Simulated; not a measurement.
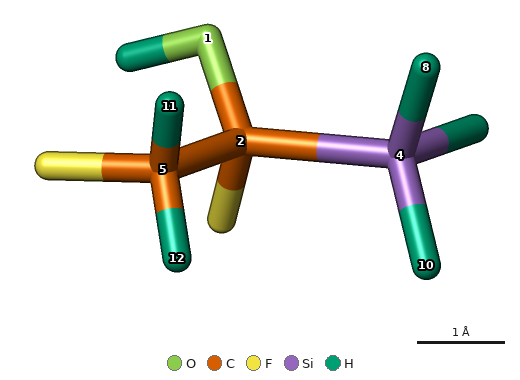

This is the input geometry for a relaxation of C$_{2}$H$_{6}$F$_{2}$OSi (coarse preliminary run). A stick model, seen from a free direction.

The start comes from a force field.

These are results of RKS PBE-D4/def2-SVP, not measurements.

Input file:
```yaml
crystal:
  periodic: [false, false, false]
  atoms:
    - {symbol: O, position_ang: [-1.602000, -0.045200, 0.649500]}
    - {symbol: C, position_ang: [-0.238600, 0.013200, 0.418800]}
    - {symbol: F, position_ang: [0.269400, 0.107400, 1.659000]}
    - {symbol: Si, position_ang: [0.571800, -1.509500, -0.395900]}
    - {symbol: C, position_ang: [0.127000, 1.293900, -0.352900]}
    - {symbol: F, position_ang: [-0.402300, 2.385800, 0.334000]}
    - {symbol: H, position_ang: [-1.764100, 0.717700, 1.289600]}
    - {symbol: H, position_ang: [0.015000, -1.663600, -1.785300]}
    - {symbol: H, position_ang: [0.209200, -2.750700, 0.409500]}
    - {symbol: H, position_ang: [1.978500, -1.386300, -0.493000]}
    - {symbol: H, position_ang: [-0.312800, 1.317000, -1.321800]}
    - {symbol: H, position_ang: [1.225800, 1.465100, -0.377500]}
basis:
  gaussian: {orbitals: def2-SVP}
hamiltonian: {xc: pbe, dispersion: d4}
relax: {f_tol: 0.03, max_steps: 200}
```

Launched with:
```bash
dft run in.yaml --threads 4 --pin off --events-out ev --progress --plain --max-ram 10444MiB
```

### Where does the relaxation end?

After 7 accepted moves (8 points after the start) the energy has fallen by 12.1 kcal/mol. The largest force component goes from 2.3 to 0.023 eV/Å. The line search rejected the trial step at point 3 of the run, counted from 0. The atom that moves furthest after the best rigid fit is H7 (0.37 Å). Largest moves by element: H 0.37 Å, F 0.29 Å, O 0.13 Å, C 0.11 Å, Si 0.10 Å. Among the contacts that change: Si4–H10 1.415 → 1.503 Å, C2–F3 1.344 → 1.424 Å, C5–H11 1.064 → 1.112 Å, C2–Si4 1.908 → 1.934 Å. Among the angles between lasting bonds that change: O1–C2–Si4 117.1° → 108.4°, O1–C2–F3 102.8° → 110.0°, Si4–C2–C5 110.4° → 115.6°. Among other motions, groups turn about O1–C2 by about 30°.

History of the run:

```
step  E − E(0), kcal/mol  largest force component, eV/Å      note
   0                0.00                         2.3228          
   1               -9.26                         0.8504          
   2              -11.22                         0.7020          
   3               -9.97                         2.4425  rejected
   4              -11.89                         0.1980          
   5              -12.01                         0.0780          
   6              -12.05                         0.0510          
   7              -12.06                         0.0346          
   8              -12.06                         0.0229
```

The structure at the end:

```xyz
12

O    -1.5042   -0.1116    0.6949
C    -0.1504    0.0341    0.4641
F     0.5532    0.0834    1.7015
Si    0.4922   -1.5609   -0.4210
C     0.1342    1.3498   -0.2574
F    -0.6467    2.3504    0.3259
H    -1.8397    0.7823    0.9308
H    -0.1896   -1.7267   -1.7508
H     0.1923   -2.7239    0.4736
H     1.9745   -1.4281   -0.6302
H    -0.1447    1.2722   -1.3316
H     1.2058    1.6240   -0.1658
```

The end point in the same view:

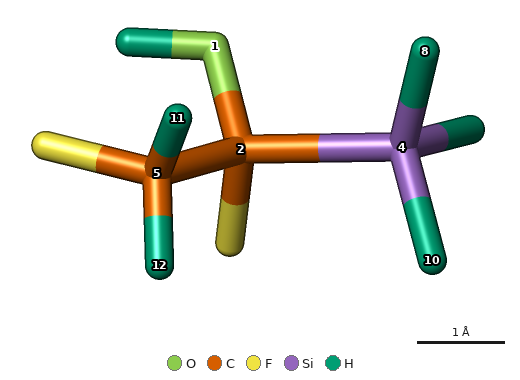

Time and hardware: the run behind this (12 atoms in its input) took 14 s of wall time on 4 threads of Arm Neoverse V2. The host was shared with other jobs. The program was a development build.
